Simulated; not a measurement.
## Single-point calculation, with input and output: Ru

System: Ru (2 atoms in the cell).
Method: DFT, r2SCAN, all-electron PAW with datasets made for the crystal, scalar-relativistic.

The structure was built on a prototype by a generator; it need not be a known phase. It belongs to a series of runs on one base structure; here: shortest bond scaled by 0.58, crystal datasets.

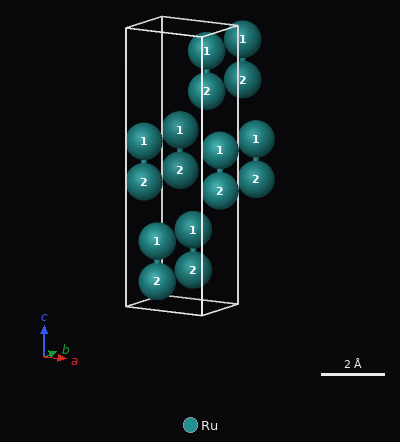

**Figure 1.** The structure as given in the input (ball-and-stick view of the cell 3 times as large as that of the calculation, set on its symmetry axes, repeated 1 × 2 × 1, seen slightly off an axis; atoms are numbered from 1 in the order of the input). Near neighbours in the crystal (not all of them lie inside the picture): Ru has 1 Ru at 1.30 Å.

**Input file**
```yaml
crystal:
  lattice:
    - [0.0, 2.5818259214, 2.5818259214]
    - [2.5818259214, 0.0, 2.5818259214]
    - [2.5818259214, 2.5818259214, 0.0]
  atoms:
    - { symbol: Ru, position: [-0.2825, -0.0725, -0.0725] }
    - { symbol: Ru, position: [0.2825, 0.0725, 0.0725] }
kpoints:
  mp_grid: { grid: [10, 10, 10] }
scf:
  occupations: { method: fermi_dirac, width: 0.05 }
hamiltonian:
  xc: r2scan
  pseudopotentials: { kind: all_electron, datasets: crystal }
output:
  forces: true
  stress: true
  eigenvalues: true
  efg: { contact_densities: true }
```

Run on 1 thread of Arm Neoverse V2, 24 GiB of memory available, shared host.

Run as:
```bash
dft run input.yaml --threads 1 --pin off --max-ram 2048MiB --backend cpu --events-out ev --progress --plain --runs-dir out
```

**Log**
```
hamiltonian.pseudopotentials.datasets: crystal makes datasets for this crystal and solves the spheres of its atoms anew in each pass: cutoff 1440.0 eV, the density's 10080.0 eV; recipe df440cf3ae2c.33.16, for an error of 0.50 meV an atom under PBE, 1.0 meV for the cell; an energy difference from a run of another recipe may be off by several times the error for the cell, under r2SCAN by more, where some 0.1 meV an atom stays at smaller errors; Ru in spheres of 0.646 Å, 26 of its electrons in bands
Ru: output.efg is read without spin–orbit coupling, which moves field gradients at and beside such atoms by some per cent and up to a factor of two; PAW files take it under magnetization.noncollinear and magnetization.spin_orbit
Engine: dft, aarch64-unknown-linux-gnu
Pseudopotentials: kind: all_electron
Pseudopotential: Ru, paw, valence charge 26, recommended cutoff 1440 eV (normal), crystal/all_electron/r2scan/scalar/gaussian/Ru, Koelling and Harmon's equation, gaussian nucleus
Functional definition: r2SCAN
  parameter k0 = 0.174
  parameter k1 = 0.065
  parameter a1 = 4.9479
  exchange = r2scan_x(k0 = k0, k1 = k1, a1 = a1)
  correlation = r2scan_c
Error: memory limit exceeded: the `scf loop` phase needs 4.00 GiB against the run's memory maximum of 2.00 GiB; largest carriers: site augmentations 2.87 GiB, ion tables 0.31 GiB, unmodelled-tail allowance 0.28 GiB, wavefunctions 0.24 GiB, density mixer 0.09 GiB; this run sums exchange and correlation above basis.xc_grid: 1 (its plan line states the level, which a resume's fixed deck keeps): xc box scratch, where this phase holds it, is freed by typing basis.xc_grid: 1 where that is served, the dense box, on which forces and the stress change with where the atoms sit on the grid; above 1 it holds sets of fields, each of the dense FFT grid's size, one where xc_sum_sets_ram_shed is told, and more where that grid is small for the threads, which a lower --threads can ease, or where more sets divide its points along the first axis more evenly among the threads; basis.xc_grid: 2 can take less where it holds more than four sets; beside a kernel that the sum folds it holds no such fields, which stand under nonlocal-correlation fold; on files that bring a core charge a lower level frees more under converged xc re-evaluation or converged xc re-evaluation excess, where this phase holds it, and far more under ion tables or, behind the SCF, source scf tables, which hold that charge on the exchange–correlation grid, the cube of the level in points for each point of the dense grid (where the key is left out runs that use forces, runs that use the stress, dielectric runs by a finite field, finite-displacement phonons, runs of phonons.displacement_patterns under a GGA or a meta-GGA, phonons by method: dfpt, dielectric runs by the response, runs on support functions, runs on PAW files under a meta-GGA or a hybrid on one, runs at kind: all_electron or under a hybrid on a GGA, runs under a text's formulas of a gradient, and runs on PAW files that evaluate rPW86 or Becke's exchange or LYP's correlation can take a finer level, which can go by the root key accuracy; a number is taken as typed; a frozen pass over a finer state takes that state's level too); a lower level also moves a phonon response's frequencies, a U that a linear-response series measures and a field's Born charges, by the response (dielectric, § Limitations, in the input reference) or by a finite field; with basis.ecutrho_ratio left out a phonons.method: dfpt run under a GGA can take a denser grid at level 1, and more memory; under checkpoint.post_process_only, output.atomic_orbital_hamiltonian's pass stands at its saved state's level: that level is lowered only in the run that saves the state, and a lower --threads takes less chiefly on a dense grid that is small for the threads; a later phase of this entry needs more than this one; wavefunction blocks cannot be spilled: a run that solves its atoms' spheres anew in each pass reads every wavefunction block at once
with nothing else changed it takes a maximum of at least 4.00 GiB, with nothing to spare, and 4.40 GiB leaves up to a tenth: --max-ram 4.40GiB where that set the maximum, else more of the term that did, and with no share typed, where 4.40 GiB is over 0.88 of the host's memory or its container's limit, a share of 0.88 or more that holds the maximum too (--max-ram-frac F), where one does; The budget is ten elevenths of this run's memory maximum, which was set by `override`, `--max-ram`. Only more of that lifts it, as far as the next of its terms, where there is one: `probe`, the memory found free on the host or within its container's limit (plus what this process already holds); `hard-limit-fraction`, `--max-ram-frac`'s share of the host's memory or its container's limit, at most the whole. Or run on fewer --threads (every phase holds memory for each worker), or reduce the deck (k-points, bands, cutoff, basis.xc_grid; a resume cannot: its deck is fixed); --dry-run prints the memory plan (there is none under scf.eigensolver.kind: dense, nor of a phonons: deck that is refused for the q-mesh of its integrals; under relax.cell it leaves out what runs after the relaxation; the manual's page Python interface lists what else it leaves out, under The engine at run.memory_plan())
```

**What the run reported**

```json
{"quantity": "outcome", "value": "refused by the program"}
{"quantity": "space group (tolerance 0.01 Å)", "value": "R-3m (166)"}
```

**Diagnosis**

The program refused the input: “memory limit exceeded: the `scf loop` phase needs 4.00 GiB against the run's memory maximum of 2.00 GiB; largest carriers: site augmentations 2.87 GiB, ion tables 0.31 GiB, unmodelled-tail allowance 0.28 GiB, wavefunctions 0.24 GiB, density mixer 0.09 GiB …”

Cost: the run behind this (2 atoms in its input) lasted 1.3 s of wall time on one thread of Arm Neoverse V2. The machine was shared with other jobs. The program was a development build.
